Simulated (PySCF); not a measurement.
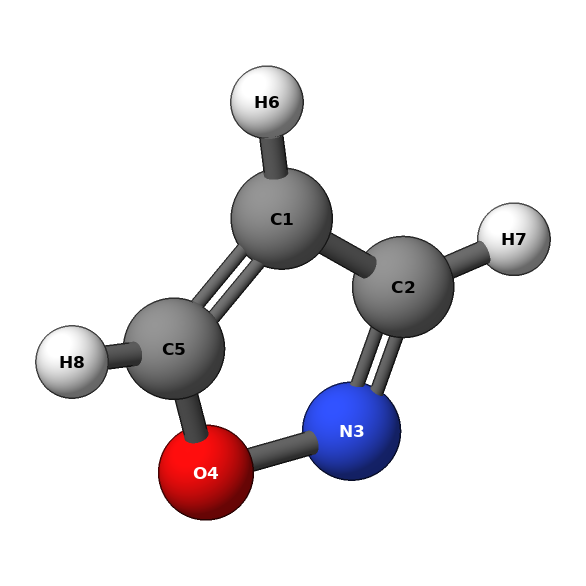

The questions are on isotropic NMR shieldings of the H atoms. Geometry: a frame of a GFN2-xTB molecular-dynamics simulation, not a minimum. Properties computed with GIAO PBE0/pcSseg-1 NMR shielding, non-relativistic, gas phase (PySCF 2.14.0).

List the isotropic NMR shieldings of the H atoms.

```csv
atom,σ (ppm)
H6,25.62
H7,23.19
H8,23.39
```

Run time: the PBE0/pcSseg-1 NMR shielding run behind this (8 atoms in its input) needed 8 s (wall time) on one thread of Arm Neoverse N1, with a peak memory of 0.48 GiB. The host was shared, so the time is rough.
